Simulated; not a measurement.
C$_{4}$H$_{5}$B (SMILES BC(=C)C#C)

```xyz
10

B    -0.8821    1.3727   -0.1015
C    -0.2411   -0.0497    0.0346
C    -0.9960   -1.1207    0.2770
C     1.1846   -0.1875   -0.1065
C     2.3791   -0.3029   -0.2247
H    -0.2007    2.3140   -0.3166
H    -2.0498    1.5194    0.0091
H    -0.5503   -2.1039    0.3707
H    -2.0710   -1.0373    0.3863
H     3.4274   -0.4041   -0.3284
```

Method: SCF cam_b3lyp, Gaussian basis.

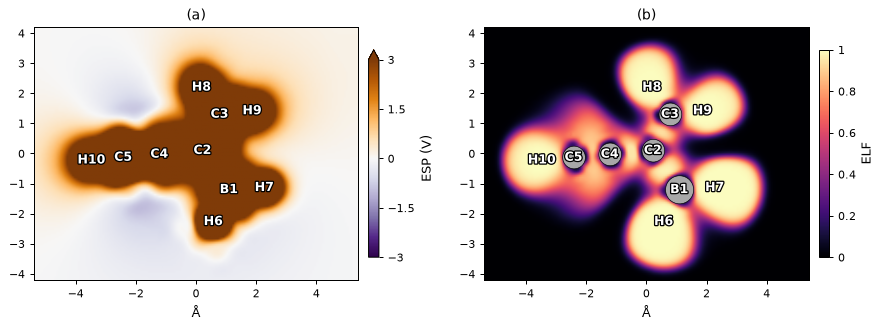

Figure 1. (a) molecular electrostatic potential; (b) electron localisation function on the molecular plane. Grey discs cover the atomic cores in the ELF map.

### Read the bonding off the picture.

The plane passes through B, C and H nuclei. C–C (1.21 Å): the ELF peaks at about 0.85 between the atoms: a short, multiple covalent bond. C–B (1.57 Å): the ELF peaks at about 1 between the atoms, as expected for localised, covalent bonding. C–H (1.06 Å): the ELF climbs to about 1 towards the hydrogen, as it does in any bond to H: a covalent bond by its length. C–C (1.33 Å): the ELF peaks at about 0.95 between the atoms: a multiple bond. B–H (1.18 Å): the ELF climbs to about 1 towards the hydrogen (a covalent bond by its length). In this plane, outside the dense part of the molecule, the potential is most negative (−1.0 V) near C5.

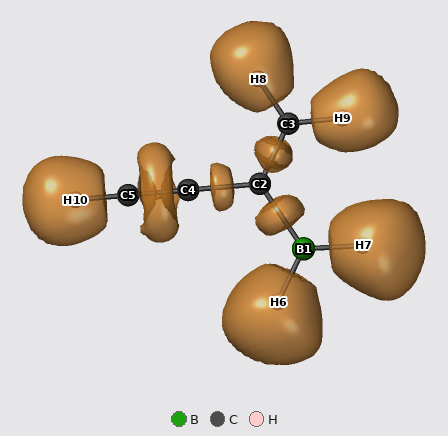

Figure 2. Isosurface of the ELF at 0.8 (orange), seen across its widest extent. Core shells and regions of very low density are left out.

### Identify the bonds, lone pairs and shells in this picture.

The ELF exceeds this value in one region between bonded B–C atoms (shared pairs), three regions between bonded C–C atoms (shared pairs) and five regions around hydrogen nuclei.

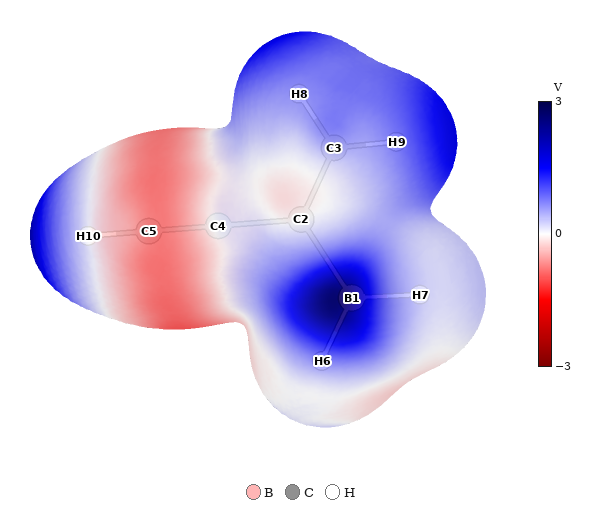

Figure 3. The electrostatic potential painted on the density surface at 0.004 e/bohr³, seen at a tilt; red is negative and blue positive.

### Describe the electrostatic potential map.

The most negative region (about −0.9 V, or −21 kcal/mol for a unit charge) lies over C4 and C5, the most positive (about +2.6 V, or +60 kcal/mol for a unit charge) over B1.

The run behind this (10 atoms in its input) took 5.7 s on one thread of Arm Neoverse V1. The host was shared, and the program was a development build.
